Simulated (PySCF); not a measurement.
# SiPH5: electronic excitations at several levels of theory, part 2 of 2

PySCF 2.14.0. Atoms count from 0. The steps go on from the part before.

## (10) Excited states and response: PBE0/aug-cc-pVTZ

What the job is given:

```
{"job": {"kind": "uv", "xc": "PBE0", "basis": "aug-cc-pVTZ"}, "charge": 0, "multiplicity": 1}
Si    -0.726544     0.056036     0.012094
P      1.442863     0.197104    -0.626503
H     -1.450042    -0.781434    -0.991160
H     -0.920881    -0.538538     1.369781
H     -1.301951     1.434511     0.000189
H      1.744471    -1.142362    -0.230278
H      1.869614     0.755700     0.617990
```

Method: TDDFT PBE0/aug-cc-pVTZ, vertical, gas phase, core orbitals frozen in the response.

What it wrote:

```text
coarse grid: 6352 points
cycle   1  E = -633.5957026786  dE = -2.265e-01  |g| = 1.356e-01  |ddm| = 4.481e+00
cycle   2  E = -633.5981117371  dE = -2.409e-03  |g| = 8.085e-02  |ddm| = 5.595e-01
cycle   3  E = -633.5998373209  dE = -1.726e-03  |g| = 2.753e-02  |ddm| = 2.001e-01
cycle   4  E = -633.6000669817  dE = -2.297e-04  |g| = 2.693e-03  |ddm| = 5.280e-02
cycle   5  E = -633.6000693339  dE = -2.352e-06  |g| = 8.972e-04  |ddm| = 8.515e-03
final grid: 50712 points
cycle   6  E = -633.6106322915  dE = -1.449e-05  |g| = 2.662e-03  |ddm| = 8.922e-02
cycle   7  E = -633.6106326278  dE = -3.363e-07  |g| = 2.189e-03  |ddm| = 8.286e-03
cycle   8  E = -633.6106339372  dE = -1.309e-06  |g| = 1.766e-04  |ddm| = 4.334e-03
cycle   9  E = -633.6106339495  dE = -1.224e-08  |g| = 4.652e-05  |ddm| = 4.212e-04
cycle  10  E = -633.6106339503  dE = -8.049e-10  |g| = 1.360e-05  |ddm| = 9.988e-05
converged SCF energy = -633.6106339503

Static polarisability (au): isotropic 60.399, principal 53.488 54.042 73.667

Singlet excitations
state   eV       nm        f      main configurations
  1   6.2033    199.9   0.04629   H->L 0.94
  2   6.4946    190.9   0.01447   H->L+2 0.87, H->L+4 0.10
  3   6.5797    188.4   0.18838   H->L+1 0.88
  4   7.1268    174.0   0.00624   H->L+4 0.82
  5   7.1649    173.0   0.03953   H->L+3 0.86
  6   7.4816    165.7   0.00574   H->L+5 0.87
  7   7.5128    165.0   0.01313   H->L+6 0.92
  8   7.6812    161.4   0.00011   H->L+7 0.55, H->L+8 0.21, H-1->L+1 0.11
  9   7.7264    160.5   0.01597   H-1->L 0.94
 10   7.7418    160.1   0.05801   H->L+8 0.42, H->L+7 0.35, H-1->L+1 0.14

Triplet excitations (Tamm-Dancoff, eV): 5.4569 5.5748 5.9241 6.7699
```

Wall time 11 s (1 thread of Arm Neoverse V1, shared host); peak memory 0.73 GiB.

This run: HOMO -7.65 eV, LUMO -0.32 eV; lowest singlet 6.20 eV.

## (11) TDDFT and polarisability: PBE0/def2-TZVPD

The job, as its differences from that of step 10:

```diff
@@ -1,2 +1,2 @@
-{"job": {"kind": "uv", "xc": "PBE0", "basis": "aug-cc-pVTZ"}, "charge": 0, "multiplicity": 1}
+{"job": {"kind": "uv", "xc": "PBE0", "basis": "def2-TZVPD"}, "charge": 0, "multiplicity": 1}
 Si    -0.726544     0.056036     0.012094
```

Method: TDDFT PBE0/def2-TZVPD, vertical, gas phase, core orbitals frozen in the response.

What it wrote:

```text
coarse grid: 6352 points
cycle   1  E = -633.6002576895  dE = -2.340e-01  |g| = 1.427e-01  |ddm| = 1.743e+00
cycle   2  E = -633.6027190185  dE = -2.461e-03  |g| = 8.173e-02  |ddm| = 2.250e-01
cycle   3  E = -633.6043459232  dE = -1.627e-03  |g| = 2.992e-02  |ddm| = 1.153e-01
cycle   4  E = -633.6045836280  dE = -2.377e-04  |g| = 2.862e-03  |ddm| = 2.993e-02
cycle   5  E = -633.6045859013  dE = -2.273e-06  |g| = 9.296e-04  |ddm| = 4.735e-03
final grid: 50712 points
cycle   6  E = -633.6042053824  dE = -8.897e-06  |g| = 2.987e-03  |ddm| = 2.319e-02
cycle   7  E = -633.6042057057  dE = -3.233e-07  |g| = 2.419e-03  |ddm| = 5.222e-03
cycle   8  E = -633.6042070231  dE = -1.317e-06  |g| = 1.883e-04  |ddm| = 2.732e-03
cycle   9  E = -633.6042070364  dE = -1.330e-08  |g| = 3.817e-05  |ddm| = 1.984e-04
cycle  10  E = -633.6042070369  dE = -4.876e-10  |g| = 1.335e-05  |ddm| = 4.383e-05
converged SCF energy = -633.6042070369

Static polarisability (au): isotropic 59.969, principal 53.098 53.600 73.210

Singlet excitations
state   eV       nm        f      main configurations
  1   6.3801    194.3   0.04836   H->L 0.70, H->L+1 0.29
  2   6.4604    191.9   0.01199   H->L+2 0.94
  3   6.6735    185.8   0.20137   H->L+1 0.63, H->L 0.27
  4   7.1862    172.5   0.00818   H->L+4 0.93
  5   7.2215    171.7   0.03204   H->L+3 0.89
  6   7.8612    157.7   0.01119   H-1->L 0.61, H->L+5 0.32
  7   7.9072    156.8   0.07580   H-1->L+1 0.45, H-1->L 0.27, H->L+5 0.24
  8   8.1397    152.3   0.02876   H-1->L+2 0.77, H-2->L+1 0.12
  9   8.1486    152.2   0.14755   H-1->L+1 0.38, H->L+5 0.34
 10   8.3811    147.9   0.00412   H-2->L+1 0.66, H-1->L+4 0.23

Triplet excitations (Tamm-Dancoff, eV): 5.4311 5.5237 6.0448 6.7465
```

Wall time 5.8 s (1 thread of Arm Neoverse V1, shared host); peak memory 0.49 GiB.

Key values: HOMO -7.65 eV, LUMO -0.06 eV; lowest singlet 6.38 eV.

## (12) Excited states and response: PBE0/6-31+G*

The job, as its differences from that of step 11:

```diff
@@ -1,2 +1,2 @@
-{"job": {"kind": "uv", "xc": "PBE0", "basis": "def2-TZVPD"}, "charge": 0, "multiplicity": 1}
+{"job": {"kind": "uv", "xc": "PBE0", "basis": "6-31+G*"}, "charge": 0, "multiplicity": 1}
 Si    -0.726544     0.056036     0.012094
```

Level: TDDFT PBE0/6-31+G*, vertical, gas phase, core orbitals frozen in the response.

What it wrote:

```text
coarse grid: 6352 points
cycle   1  E = -633.5688718932  dE = -2.155e-01  |g| = 1.056e-01  |ddm| = 2.113e+00
cycle   2  E = -633.5709227573  dE = -2.051e-03  |g| = 8.368e-02  |ddm| = 3.373e-01
cycle   3  E = -633.5736158105  dE = -2.693e-03  |g| = 1.045e-02  |ddm| = 1.595e-01
cycle   4  E = -633.5736619640  dE = -4.615e-05  |g| = 2.608e-03  |ddm| = 2.455e-02
cycle   5  E = -633.5736651382  dE = -3.174e-06  |g| = 4.635e-04  |ddm| = 6.020e-03
final grid: 50712 points
cycle   6  E = -633.5412598346  dE = -3.599e-06  |g| = 1.898e-03  |ddm| = 1.597e-02
cycle   7  E = -633.5412600552  dE = -2.206e-07  |g| = 1.773e-03  |ddm| = 6.514e-03
cycle   8  E = -633.5412612596  dE = -1.204e-06  |g| = 6.960e-05  |ddm| = 3.131e-03
cycle   9  E = -633.5412612615  dE = -1.909e-09  |g| = 2.544e-05  |ddm| = 1.627e-04
cycle  10  E = -633.5412612618  dE = -2.644e-10  |g| = 5.543e-06  |ddm| = 4.890e-05
converged SCF energy = -633.5412612618

Static polarisability (au): isotropic 50.851, principal 44.123 44.879 63.552

Singlet excitations
state   eV       nm        f      main configurations
  1   6.3016    196.8   0.06847   H->L 0.99
  2   6.6967    185.1   0.25182   H->L+1 0.94
  3   6.9733    177.8   0.02605   H->L+2 0.95
  4   7.7119    160.8   0.01589   H->L+3 0.80, H-1->L+1 0.08
  5   7.7787    159.4   0.00382   H->L+4 0.96
  6   7.9175    156.6   0.02529   H->L+5 0.64, H-1->L+1 0.24
  7   7.9414    156.1   0.05573   H-1->L 0.92
  8   7.9662    155.6   0.00923   H->L+7 0.90
  9   8.0431    154.1   0.08943   H->L+6 0.59, H->L+3 0.14, H->L+5 0.13
 10   8.3349    148.8   0.30546   H-1->L+1 0.42, H->L+6 0.26, H->L+5 0.10

Triplet excitations (Tamm-Dancoff, eV): 5.5022 5.8110 5.9733 7.3193
```

Wall time 2.2 s (1 thread of Arm Neoverse V1, shared host); peak memory 0.49 GiB.

This run: HOMO -7.62 eV, LUMO -0.13 eV; lowest singlet 6.30 eV.

## (13) Comparing the runs: electronic excitations

Excitations and ground-state properties, with basis size and wall time:

```csv
run,lowest singlet (eV),brightest (eV),f,gap (eV),α (Å³),μ (D),functions,time
CAM-B3LYP/def2-SVPD,6.65,6.97,0.248,9.75,8.65,0.65,88,7.5 s
wB97X-D/def2-SVPD,6.71,7.07,0.256,11.14,8.66,0.71,88,7.6 s
LC-wPBE/def2-SVPD,6.83,7.34,0.283,12.12,8.47,0.77,88,9.5 s
PBE0/6-31G*,6.98,8.63,0.361,7.96,6.92,0.98,46,1.8 s
PBE0/def2-SVP,6.99,7.50,0.177,8.31,7.31,0.86,61,2.1 s
PBE0/def2-TZVP,6.58,8.28,0.274,7.89,8.24,0.67,104,4 s
PBE0/aug-cc-pVDZ,6.20,6.60,0.183,7.34,8.92,0.70,99,4 s
PBE0/aug-cc-pVTZ,6.20,6.58,0.188,7.33,8.95,0.66,215,11 s
PBE0/def2-TZVPD,6.38,6.67,0.201,7.59,8.89,0.64,131,5.8 s
PBE0/6-31+G*,6.30,8.33,0.305,7.50,7.54,0.94,54,2.2 s
```

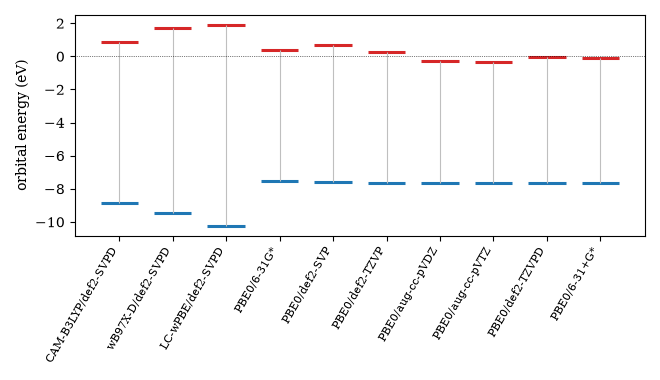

HOMO (blue) and LUMO (red) run by run.

## (14) Results

This closing draws on all 2 parts.

| quantity | value |
| --- | --- |
| point group | Cs |
| rotational constants (main isotopes) | 50.90, 5.51, 5.49 GHz |
| lowest singlet (CAM-B3LYP/def2-SVPD) | 6.65 eV (186 nm), f = 0.032 |
| brightest single state of those computed | state 3, 6.97 eV, f = 0.248 |
| lowest triplet | 5.67 eV |
| vertical ionisation energy (ΔSCF) | 9.87 eV |
| range of the lowest singlet | 6.20 to 6.99 eV |

In words: Single values in the summary come from the first sound run of each kind (CAM-B3LYP/def2-SVPD), which need not be the best level. The start of the PBE0/def2-SVP relaxation was shaken at random by about 0.01 Å, so part of the energy gained, and of the first lengths quoted, undoes that. Over 3 steps the energy fell by 0.103 eV; of the close pairs, P1–H5 changed most, 1.374 to 1.429 Å. The lowest singlet, at 6.65 eV, is HOMO→LUMO 0.63, HOMO→LUMO+1 0.32 and is weak; of the 10 states computed, the strongest absorption comes from state 3 at 6.97 eV. The lowest triplet lies 0.98 eV below the lowest singlet (triplets in Tamm-Dancoff, singlets in full TDDFT). ΔSCF puts the ionisation energy at 9.87 eV, 1.00 eV above −ε(HOMO). The lowest singlet runs from 6.20 eV (PBE0/aug-cc-pVDZ) to 6.99 eV (PBE0/def2-SVP), while the orbital gap spans 7.33 to 12.12 eV. The lowest state need not be the same one in every run. The runs solved for a few states only, so the brightest column depends on that window.
